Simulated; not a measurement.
# States layer by layer in three layers of MgO(111)

The density of states of three layers of MgO(111), projected onto the atoms of each layer (PBE, 12 × 12 k-points in the plane). Symbols along the top name the layers, the dashed line is the Fermi level. The brightest or darkest 1 % of values share one colour.

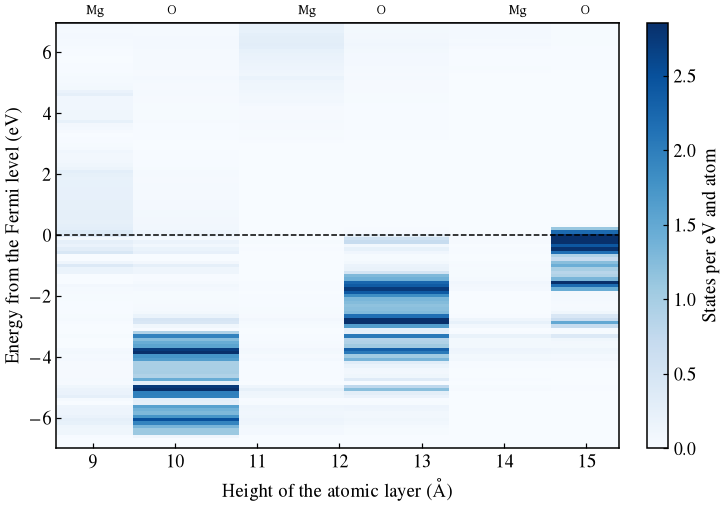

Within 1 eV of the Fermi level the O layer at 15.0 Å has the most states, 1.95 per eV and atom, and the Mg layers at 11.6 and 14.2 Å the fewest, 0.00.

Unless a measurement is named, the values are calculated.

The run (SCF and DOS, PBE, MgO, 6 atoms, k-mesh 12×12×1, cutoff 420 eV) took 9.5 s on 4 threads of Arm Neoverse V1, shared host.
